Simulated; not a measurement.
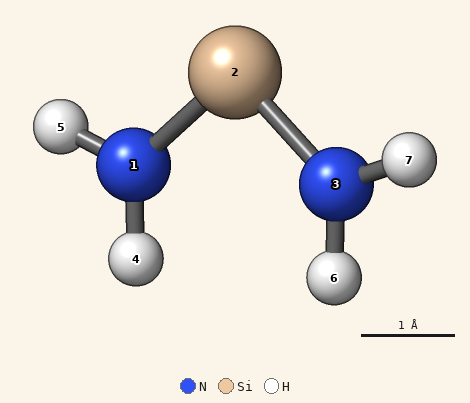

Figure 1. The structure (ball-and-stick view, seen at a tilt; atoms are numbered from 1 in the order of the input). Bond lengths as drawn: H–N 1.02 Å and N–Si 1.73 Å.

**Single-point calculation of SiN2H4**

The run: single-point calculation of SiN2H4. Method and program: wB97M-V/def2-TZVP, RKS.

The geometry was optimised with B3LYP/def2-SVP.

**The input**
```yaml
crystal:
  periodic: [false, false, false]
  atoms:
    - {symbol: N, position_ang: [-0.966560, 0.622673, -0.750159]}
    - {symbol: Si, position_ang: [0.596621, 0.700178, -0.002201]}
    - {symbol: N, position_ang: [0.828879, -0.972368, 0.394814]}
    - {symbol: H, position_ang: [-1.554770, -0.195623, -0.897031]}
    - {symbol: H, position_ang: [-1.406956, 1.464674, -1.107862]}
    - {symbol: H, position_ang: [0.199934, -1.754250, 0.220854]}
    - {symbol: H, position_ang: [1.678252, -1.276483, 0.860586]}
basis:
  gaussian:
    orbitals: def2-TZVP
hamiltonian:
  xc: {name: wB97M-V}
```

Run as:
```bash
dft run input.yaml --threads 1 --pin off --max-ram 3480MiB --events-out events.jsonl --progress --plain --runs-dir runs
```

**The program's output**
```
Functional definition: wB97M-V
  name "wB97M-V"
  parameter omega = 0.3/bohr
  parameter cx = 0.15
  parameter cx01 = 1.007
  parameter cx10 = 0.259
  parameter css00 = 0.443
  parameter css04 = -1.437
  parameter css10 = -4.535
  parameter css20 = -3.390
  parameter css43 = 4.278
  parameter cos00 = 1.000
  parameter cos10 = 1.358
  parameter cos20 = 2.924
  parameter cos21 = -8.812
  parameter cos60 = -1.390
  parameter cos61 = 9.142
  parameter b = 6.0
  parameter c = 0.01
  gx(w, u) = 1 - cx + cx01*u + cx10*w
  gss(w, u) = css00 + css04*u^4 + css10*w + css20*w^2 + css43*w^4*u^3
  gos(w, u) = cos00 + cos10*w + (cos20 + cos21*u)*w^2 + (cos60 + cos61*u)*w^6
  exchange = spin_sum(e_x_unif_sr(omega)*gx(b97_w, b97_u_x)) + cx*exact_x_sr(omega) + exact_x_lr(omega)
  correlation = spin_sum(e_c_pw_mod_same_spin*gss(b97_w, b97_u_same))
      + integral(e_c_pw_mod_opposite_spin*gos(b97_w_opposite, b97_u_opposite)) + vv10(b, c)
738 factors; their error is unknown
196 factors; integrals over basis functions are off by at most 1.1e-5 eV
mean field evaluation 1: about -10915.1753 eV, gradient 6.7e1 eV
mean field evaluation 2: about -10914.4346 eV, gradient 6.9e1 eV
mean field evaluation 4: about -10923.5760 eV, gradient 8.8e-1 eV
mean field evaluation 8: about -10923.5985 eV, gradient 2.6e-1 eV
mean field evaluation 16: about -10923.5986 eV, gradient 9.1e-6 eV
mean field -10923.59857514 eV, -401.4348433553 hartree, gradient 9.0e-6 eV, S^2 0.000000; 0 other end points of the search recorded, 0 dependent functions left out
reference -10923.59861459 eV, -401.4348448049 hartree; 16, 16 occupied and 107, 107 virtual orbitals, 738 factors
Total energy: -10923.59861459 eV, -401.4348448049 hartree
```

**Summary**

```tsv
quantity	value
outcome	converged
total energy	−401.434845 hartree
basis functions	123
SCF solution under orbital rotations	stable
hardware	1 thread of Arm Neoverse V1, 24 GiB of memory available, shared host
wall time	9 s
peak memory	0.24 GiB
```
